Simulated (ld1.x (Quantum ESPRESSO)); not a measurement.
# Arsenic: generating and testing a PAW potential

Task: generate the file, and judge it by its errors in other configurations, its logarithmic derivatives, its ghosts and its cutoff.

The numbers are computed with ld1.x (Quantum ESPRESSO) 7.5 (PBE, scalar-relativistic, spin-unpolarised reference atom).

**1. Starting point**

Typed settings, in words:

* element: arsenic (As, Z = 33)
* type: PAW
* frozen core: [Ar]
* valence charge: 15
* reference configuration: 3d10 4s2 4p3
* partial waves: 4s (bound): rcut 1.50, rcutus 1.90 bohr; 4s channel at -0.1 Ry: rcut 1.50, rcutus 1.90 bohr; 4p (bound): rcut 1.20, rcutus 1.55 bohr; 4p channel at 0.05 Ry: rcut 1.20, rcutus 1.55 bohr; 3d (bound): rcut 0.80, rcutus 1.15 bohr; 3d channel at -2.1 Ry: rcut 0.80, rcutus 1.15 bohr
* local potential: all-electron potential smoothed inside 1.75 bohr (lloc = -1)
* core correction: Bessel-smoothed model core inside 1.10 bohr
* augmentation charge: PSQ, inside the norm-conserving radii

The nodes and maxima of the atom's own shells, from an earlier all-electron run, set the scale for the radii.

All-electron outer shells of the reference configuration (PBE, scalar-relativistic, ld1.x):

```
shell  level (eV)  outermost node (bohr)  outermost maximum (bohr)
   3s     -190.31                   0.25                      0.52
   3p     -133.68                   0.22                      0.52
   3d      -40.65                      –                      0.47
   4s      -14.49                   0.73                      1.61
   4p       -5.19                   0.78                      2.00
```

**2. The generation run**

Input file As.in:

```
 &input
   title='As', zed=33., rel=1, dft='PBE', iswitch=3,
   config='[Ar] 3d10 4s2 4p3',
   nld=3, rlderiv=2.05, eminld=-5.0, emaxld=5.0, deld=0.02
 /
 &inputp
   pseudotype=3, lpaw=.true., tm=.true., lloc=-1, rcloc=1.75,
   nlcc=.true., new_core_ps=.true., rcore=1.10,
   which_augfun='PSQ', rmatch_augfun_nc=.true.,
   file_pseudopw='As.UPF', file_wfcaegen='ae.wfc', file_wfcncgen='nc.wfc', file_beta='beta', file_chi='chi', file_wfcusgen='us.wfc'
 /
6
4S  1  0   2.00   0.00  1.50  1.90  0.0
4S  1  0   0.00  -0.10  1.50  1.90  0.0
4P  2  1   3.00   0.00  1.20  1.55  0.0
4P  2  1   0.00   0.05  1.20  1.55  0.0
3D  3  2  10.00   0.00  0.80  1.15  0.0
3D  3  2   0.00  -2.10  0.80  1.15  0.0
 &test
   configts(1)='3d10 4s2 4p3'
 /
```

Run with:

```bash
$ ld1.x < As.in > As.out
```

The output, As.out (without the banner and most projector matrices):

```text
     Program LD1 v.7.5
     --------------------------- All-electron run ----------------------------

     As
     scalar relativistic calculation

     atomic number is 33.00
     dft =PBE   lsd =0 sic =0 latt =0  beta=0.20 tr2=1.0E-14
     Exchange-correlation= PBE
                           (   1   4   3   4   0   0   0)
     mesh =1209 r(mesh) =  99.83237 a.u. xmin = -7.00 dx = 0.01250
     1 Ry =  13.60569312 eV, c = 137.03599908

     n l     nl                  e(Ry)          e(Ha)          e(eV)
     1 0     1S 1( 2.00)      -861.3695      -430.6848    -11719.5295
     2 0     2S 1( 2.00)      -109.2749       -54.6374     -1486.7602
     2 1     2P 1( 6.00)       -95.8167       -47.9084     -1303.6530
     3 0     3S 1( 2.00)       -13.9872        -6.9936      -190.3057
     3 1     3P 1( 6.00)        -9.8251        -4.9126      -133.6776
     3 2     3D 1(10.00)        -2.9874        -1.4937       -40.6457
     4 0     4S 1( 2.00)        -1.0653        -0.5326       -14.4939
     4 1     4P 1( 3.00)        -0.3818        -0.1909        -5.1949

     final scf error:  5.2E-15 reached in  40 iterations

     Etot =   -4521.616832 Ry,   -2260.808416 Ha,  -61519.731037 eV

     Ekin =    4608.673546 Ry,    2304.336773 Ha,   62704.197967 eV
     Encl =  -10898.739009 Ry,   -5449.369505 Ha, -148284.898385 eV
     Eh   =    1935.664236 Ry,     967.832118 Ha,   26336.053587 eV
     Exc  =    -167.215605 Ry,     -83.607802 Ha,   -2275.084206 eV

     normalization and overlap integrals

     s(1S/1S) =  1.000000  <r> =   0.0455  <r2> =    0.0028  r(max) =   0.0296
     s(2S/2S) =  1.000000  <r> =   0.2028  <r2> =    0.0485  r(max) =   0.1701
     s(2P/2P) =  1.000000  <r> =   0.1772  <r2> =    0.0385  r(max) =   0.1358
     s(3S/3S) =  1.000000  <r> =   0.5983  <r2> =    0.4125  r(max) =   0.5239
     s(3P/3P) =  1.000000  <r> =   0.6172  <r2> =    0.4477  r(max) =   0.5239
     s(3D/3D) =  1.000000  <r> =   0.6783  <r2> =    0.5823  r(max) =   0.4740
     s(4S/4S) =  1.000000  <r> =   1.9394  <r2> =    4.3371  r(max) =   1.6136
     s(4P/4P) =  1.000000  <r> =   2.5548  <r2> =    7.7624  r(max) =   1.9957

     ------------------------ End of All-electron run ------------------------

     --------------------- Generating PAW atomic setup --------------------

      Generating local potential from pseudized AE potential:
      Matching radius rcloc =   1.7500

      Local pseudo, rcloc= 1.739 Estimated cut-off energy=     8.08 Ry

      Computing core charge for nlcc:

       r > 1.11 : true rho core
      Core charge pseudized with two Bessel functions
      Integrated core pseudo-charge :   6.13
      Wfc-us  4S rcutus= 1.922  Estimated cut-off energy=    12.72 Ry
      Wfc-us  4S rcutus= 1.922  Estimated cut-off energy=    14.94 Ry
      Wfc-us  4P rcutus= 1.535  Estimated cut-off energy=    30.21 Ry
      Wfc-us  4P rcutus= 1.535  Estimated cut-off energy=    30.72 Ry
      Wfc-us  3D rcutus= 1.137  Estimated cut-off energy=    91.62 Ry
      Wfc-us  3D rcutus= 1.137  Estimated cut-off energy=   106.07 Ry

     Required augmentation: PSQ   radius:    1.900000

     Q pseudized with Bessel functions
     Expected ecutrho=     622.8824 due to l1=  2   l2=  2

     Estimated PAW energy = -356.433546 Ryd

     The PAW screened D coefficients
     2.17468     1.65901     0.00000     0.00000     0.00000     0.00000
     1.65901     1.26974     0.00000     0.00000     0.00000     0.00000
     0.00000     0.00000     0.27545     0.36715     0.00000     0.00000
     0.00000     0.00000     0.36715     0.48888     0.00000     0.00000
     0.00000     0.00000     0.00000     0.00000    -6.75180    -3.52912
     0.00000     0.00000     0.00000     0.00000    -3.52912    -1.85387

     The PAW descreened D coefficients (US)
     0.46566     0.30376     0.00000     0.00000     0.00000     0.00000
     0.30376     0.19311     0.00000     0.00000     0.00000     0.00000
     0.00000     0.00000     0.43398     0.56337     0.00000     0.00000
     0.00000     0.00000     0.56337     0.73090     0.00000     0.00000
     0.00000     0.00000     0.00000     0.00000    -1.72423    -0.68873
     0.00000     0.00000     0.00000     0.00000    -0.68873    -0.24794

     ------------------- End of pseudopotential generation -------------------

     [... the all-electron block is printed once more ...]


     Computing logarithmic derivative in   2.05909
     Computing logarithmic derivative in   2.05909
     Computing the partial wave expansion
     R is outside the sphere for l=    0 j= 0.00
     R is outside the sphere for l=    0 j= 0.00
     R is outside the sphere for l=    1 j= 0.00
     R is outside the sphere for l=    1 j= 0.00
     R is outside the sphere for l=    2 j= 0.00
     R is outside the sphere for l=    2 j= 0.00

     ---------------------- Testing the pseudopotential ----------------------

     As
     scalar relativistic calculation

     atomic number is 33.00   valence charge is 15.00
     dft = SLA  PW   PBX  PBC   lsd =0 sic =0 latt =0  beta=0.20 tr2=1.0E-14
     mesh =1209 r(mesh) =  99.83237 xmin = -7.00 dx = 0.01250

     n l     nl             e AE (Ry)        e PS (Ry)    De AE-PS (Ry)
     3 2     3D   1(10.00)       -2.98741       -2.98741        0.00000
     1 0     4S   1( 2.00)       -1.06528       -1.06529        0.00000
     2 1     4P   1( 3.00)       -0.38182       -0.38182        0.00000

     eps = 2.7E-16  iter =  4

     Etot =   -4521.616832 Ry,   -2260.808416 Ha,  -61519.731037 eV
     Etotps =  -356.433554 Ry,    -178.216777 Ha,   -4849.525557 eV

     Ekin =     363.268248 Ry,     181.634124 Ha,    4942.516308 eV
     Encl =    -750.874897 Ry,    -375.437449 Ha,  -10216.173428 eV
     Ehrt =     198.388697 Ry,      99.194348 Ha,    2699.215730 eV
     Ecxc =    -167.215602 Ry,     -83.607801 Ha,   -2275.084166 eV
     (Ecc =     -12.148153 Ry,      -6.074076 Ha,    -165.284041 eV)

     ---------------------- End of pseudopotential test ----------------------
```

Run time: 2.1 s. Hardware: 1 thread of Neoverse-V1, shared host. (Generation and the later configuration tests together.)

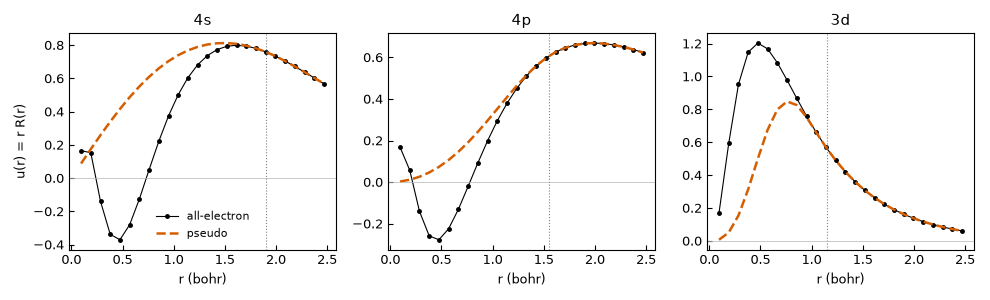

All-electron and pseudo partial waves (4s, 4p, 3d), with the matching radii dotted. The curves join 26 sampled radii, too few to resolve the innermost nodes.

**3. Configuration tests**

Input file As.test.in:

```
 &input
   title='As', zed=33., rel=1, dft='PBE', iswitch=2,
   config='[Ar] 3d10 4s2 4p3'
 /
 &test
   file_pseudo='As.UPF', nconf=8,
   configts(1)='3d10 4s2 4p3',
   configts(2)='3d10 4s2 4p2',
   configts(3)='3d10 4s2 4p1',
   configts(4)='3d10 4s2 4p0',
   configts(5)='3d9 4s2 4p3',
   configts(6)='3d10 4s1 4p4',
   configts(7)='3d10 4s2 4p3.3',
   configts(8)='3d10 4s0 4p5'
 /
```

Run with:

```bash
$ ld1.x < As.test.in > As.test.out
```

As.test.out, the pseudopotential blocks, each with the warnings that came before it:

```text
     ---------------------- Testing the pseudopotential ----------------------

     As
     scalar relativistic calculation

     atomic number is 33.00   valence charge is 15.00
     dft =SLA  PW   PBX  PBC   lsd =0 sic =0 latt =0  beta=0.20 tr2=1.0E-14
     mesh =1209 r(mesh) =  99.83237 xmin = -7.00 dx = 0.01250

     n l     nl             e AE (Ry)        e PS (Ry)    De AE-PS (Ry)
     3 2     3D   1(10.00)       -2.98741       -2.98741        0.00000
     1 0     4S   1( 2.00)       -1.06528       -1.06529        0.00000
     2 1     4P   1( 3.00)       -0.38182       -0.38182        0.00000

     eps = 2.7E-16  iter =  4

     Etot =   -4521.616832 Ry,   -2260.808416 Ha,  -61519.731037 eV
     Etotps =  -356.433554 Ry,    -178.216777 Ha,   -4849.525557 eV

     Ekin =     363.268248 Ry,     181.634124 Ha,    4942.516308 eV
     Encl =    -750.874897 Ry,    -375.437449 Ha,  -10216.173428 eV
     Ehrt =     198.388697 Ry,      99.194348 Ha,    2699.215730 eV
     Ecxc =    -167.215602 Ry,     -83.607801 Ha,   -2275.084166 eV
     (Ecc =     -12.148153 Ry,      -6.074076 Ha,    -165.284041 eV)

     ---------------------- End of pseudopotential test ----------------------

     ---------------------- Testing the pseudopotential ----------------------

     As
     [...]
     n l     nl             e AE (Ry)        e PS (Ry)    De AE-PS (Ry)
     3 2     3D   1(10.00)       -3.70427       -3.70445        0.00019
     1 0     4S   1( 2.00)       -1.71657       -1.71658        0.00002
     2 1     4P   1( 2.00)       -0.98044       -0.98044       -0.00000

     eps = 7.5E-15  iter =  9

     Etot =   -4520.944389 Ry,   -2260.472195 Ha,  -61510.581986 eV
     Etotps =  -355.761016 Ry,    -177.880508 Ha,   -4840.375204 eV
     dEtot_ae =       0.672443 Ry
     dEtot_ps =       0.672539 Ry,   Delta E=      -0.000096 Ry

     [...]
     ---------------------- End of pseudopotential test ----------------------

     ---------------------- Testing the pseudopotential ----------------------

     As
     [...]
     n l     nl             e AE (Ry)        e PS (Ry)    De AE-PS (Ry)
     3 2     3D   1(10.00)       -4.55237       -4.55327        0.00089
     1 0     4S   1( 2.00)       -2.45831       -2.45841        0.00011
     2 1     4P   1( 1.00)       -1.66610       -1.66615        0.00004

     eps = 2.5E-15  iter = 10

     Etot =   -4519.627442 Ry,   -2259.813721 Ha,  -61492.664003 eV
     Etotps =  -354.443860 Ry,    -177.221930 Ha,   -4822.454386 eV
     dEtot_ae =       1.989390 Ry
     dEtot_ps =       1.989694 Ry,   Delta E=      -0.000304 Ry

     [...]
     ---------------------- End of pseudopotential test ----------------------

     Warning: n=3, l=2 expected 0 nodes, found 1
     ---------------------- Testing the pseudopotential ----------------------

     As
     [...]
     n l     nl             e AE (Ry)        e PS (Ry)    De AE-PS (Ry)
     3 2     3D   1(10.00)       -5.50623       -5.50860        0.00237
     1 0     4S   1( 2.00)       -3.26556       -3.26598        0.00042
     2 1     4P   1( 0.00)       -2.41608       -2.41633        0.00026

     eps = 6.9E-15  iter =  9

     Etot =   -4517.591313 Ry,   -2258.795657 Ha,  -61464.961066 eV
     Etotps =  -352.407306 Ry,    -176.203653 Ha,   -4794.745662 eV
     dEtot_ae =       4.025519 Ry
     dEtot_ps =       4.026248 Ry,   Delta E=      -0.000729 Ry

     [...]
     ---------------------- End of pseudopotential test ----------------------

     ---------------------- Testing the pseudopotential ----------------------

     As
     [...]
     n l     nl             e AE (Ry)        e PS (Ry)    De AE-PS (Ry)
     3 2     3D   1( 9.00)       -4.53032       -4.57510        0.04479  !
     1 0     4S   1( 2.00)       -1.92242       -1.92770        0.00527  !
     2 1     4P   1( 3.00)       -1.11857       -1.11913        0.00057

     eps = 2.2E-15  iter = 12

     Etot =   -4517.880920 Ry,   -2258.940460 Ha,  -61468.901362 eV
     Etotps =  -352.674599 Ry,    -176.337299 Ha,   -4798.382362 eV
     dEtot_ae =       3.735912 Ry
     dEtot_ps =       3.758955 Ry,   Delta E=      -0.023043 Ry

     [...]
     ---------------------- End of pseudopotential test ----------------------

     ---------------------- Testing the pseudopotential ----------------------

     As
     [...]
     n l     nl             e AE (Ry)        e PS (Ry)    De AE-PS (Ry)
     3 2     3D   1(10.00)       -3.10880       -3.10959        0.00079
     1 0     4S   1( 1.00)       -1.12970       -1.12975        0.00004
     2 1     4P   1( 4.00)       -0.42908       -0.42909        0.00000

     eps = 3.2E-15  iter = 11

     Etot =   -4520.924689 Ry,   -2260.462344 Ha,  -61510.313946 eV
     Etotps =  -355.741334 Ry,    -177.870667 Ha,   -4840.107428 eV
     dEtot_ae =       0.692143 Ry
     dEtot_ps =       0.692220 Ry,   Delta E=      -0.000076 Ry

     [...]
     ---------------------- End of pseudopotential test ----------------------

     ---------------------- Testing the pseudopotential ----------------------

     As
     [...]
     n l     nl             e AE (Ry)        e PS (Ry)    De AE-PS (Ry)
     3 2     3D   1(10.00)       -2.80484       -2.80485        0.00001
     1 0     4S   1( 2.00)       -0.89417       -0.89417        0.00000
     2 1     4P   1( 3.30)       -0.22500       -0.22500        0.00000

     eps = 2.1E-15  iter =  8

     Etot =   -4521.707525 Ry,   -2260.853762 Ha,  -61520.964971 eV
     Etotps =  -356.524260 Ry,    -178.262130 Ha,   -4850.759672 eV
     dEtot_ae =      -0.090693 Ry
     dEtot_ps =      -0.090706 Ry,   Delta E=       0.000013 Ry

     [...]
     ---------------------- End of pseudopotential test ----------------------

     ---------------------- Testing the pseudopotential ----------------------

     As
     [...]
     n l     nl             e AE (Ry)        e PS (Ry)    De AE-PS (Ry)
     3 2     3D   1(10.00)       -3.22368       -3.22504        0.00137
     1 0     4S   1( 0.00)       -1.18898       -1.18911        0.00013
     2 1     4P   1( 5.00)       -0.47285       -0.47286        0.00001

     eps = 4.4E-15  iter = 11

     Etot =   -4520.216237 Ry,   -2260.108119 Ha,  -61500.674977 eV
     Etotps =  -355.032760 Ry,    -177.516380 Ha,   -4830.466779 eV
     dEtot_ae =       1.400595 Ry
     dEtot_ps =       1.400794 Ry,   Delta E=      -0.000200 Ry

     [...]
     ---------------------- End of pseudopotential test ----------------------
```

The tests as a table, with energies relative to 3d10 4s2 4p3. A star marks tests that logged a warning.

```tsv
valence configuration	charge	ΔE all-electron (eV)	error AE − PS (meV)
3d10 4s2 4p2	+1	9.149	-1.3
3d10 4s2 4p1	+2	27.067	-4.1
3d10 4s2 4p0 *	+3	54.770	-9.9
3d9 4s2 4p3	+1	50.830	-314
3d10 4s1 4p4	0	9.417	-1.0
3d10 4s2 4p3.3	-0.3	-1.234	+0.2
3d10 4s0 4p5	0	19.056	-2.7
```

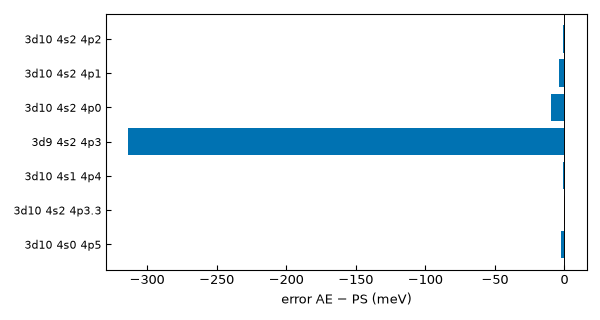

Error of the potential in each test configuration.

**4. Logarithmic derivatives**

Taken from the files of the generation run. The phase is arctan(r·u′/u) with u = r·R, unwrapped, with energies in Ry. A pole is an energy at which the radial function vanishes at the test radius. The pseudo phase is shifted by a multiple of π to meet the all-electron one at the reference energy. Levels narrower than the energy grid can be missing from the poles. The last column is the largest difference on the grid between −1 and +1 Ry.

| channel | radius (bohr) | reference (Ry) | poles AE | poles PS | window around the reference with phases within 0.05 rad (Ry) | largest difference near zero (rad) |
| --- | --- | --- | --- | --- | --- | --- |
| s | 2.06 | -1.07 | 1.17 | 1.17 | below 4.7 | 0.000 |
| p | 2.06 | -0.38 | 2.70 | 2.60, 3.84 | below 3.2 | 0.000 |
| d | 2.06 | -2.99 | -2.93 | -2.93 | the whole range | 0.002 |

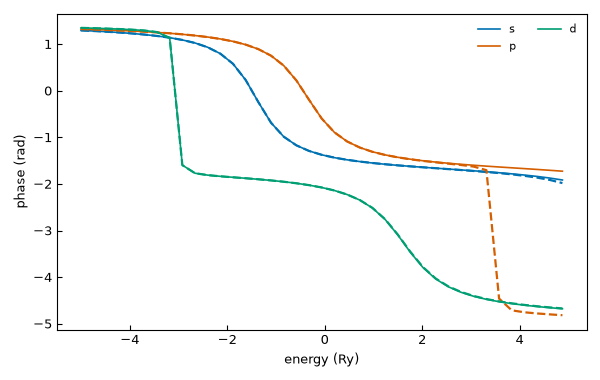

All-electron (solid) and pseudo (dashed) phases against energy.

**5. Plane-wave convergence, by spherical Bessel functions**

A separate test, outside the generator: the pseudo-atom's Hamiltonian at the reference potential is diagonalised in spherical Bessel functions j_l(qr) that vanish at 20 bohr, with q² up to the cutoff.

All-electron valence levels (Ry): 4s -1.0653, 4p -0.3818, 3d -2.9874. The lowest levels of each channel (Ry) by cutoff; the last column sums, over occupied levels, occupation times the distance from the level at 400 Ry. A positive value at high cutoff is not a bound level.

| cutoff (Ry) | s #1 | p #1 | d #1 | f #1 | Σ f·Δε (mRy) |
| --- | --- | --- | --- | --- | --- |
| 8 | -1.0651 | -0.3777 | 0.0578 | 0.1127 | 30465.7 |
| 21 | -1.0653 | -0.3813 | -0.3902 | 0.1127 | 25974.2 |
| 45 | -1.0653 | -0.3818 | -2.6070 | 0.1127 | 3804.3 |
| 80 | -1.0653 | -0.3819 | -2.9842 | 0.1127 | 32.8 |
| 120 | -1.0653 | -0.3819 | -2.9867 | 0.1127 | 7.3 |
| 140 | -1.0653 | -0.3819 | -2.9872 | 0.1127 | 1.9 |
| 200 | -1.0653 | -0.3819 | -2.9874 | 0.1127 | 0.5 |
| 260 | -1.0653 | -0.3819 | -2.9874 | 0.1127 | 0.2 |
| 400 | -1.0653 | -0.3819 | -2.9874 | 0.1127 | 0.0 |

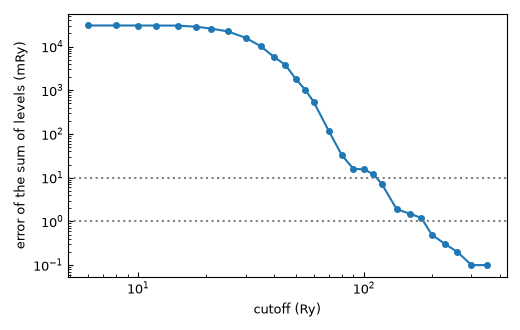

Occupation-weighted error of the valence levels against the cutoff; the dotted lines mark 10 and 1 mRy.

The sum stays within 10 mRy from 120 Ry and within 1 mRy from 200 Ry. The sum leaves out empty levels, which can need more. Ghost test: no level below the all-electron spectrum of its channel (s, p, d, f tested).

**6. Summary of results**

| quantity | value |
| --- | --- |
| cutoffs for 10 and 1 mRy, occupied levels | 120 Ry and 200 Ry |
| bound ghosts | none found |
| largest test error (AE − PS) | -314 meV, for 3d9 4s2 4p3 |
| largest phase difference near zero energy, channels read | 0.002 rad |
| lowest eigenvalue of the overlap (Bessel basis) | 0.371 (s) |
| density cutoff estimated by the generator | 623 Ry |

In words: By total energies transferability is poor: the largest error is 314 meV on 50.8 eV, for 3d9 4s2 4p3. That test lies far up in energy; among those under 40 eV, nearer to bonding, the largest error is 4.1 meV. It counts as hard, with 120 Ry needed at the looser tolerance. The slowest occupied level is 3d: taken alone it needs 120 Ry to come within 1 mRy, against 21 Ry for 4p. No bound ghost shows below the valence levels. Near zero energy the phases of the channels with partial waves agree within 0.002 rad. These are tests on the free atom; a crystal test is still owed.
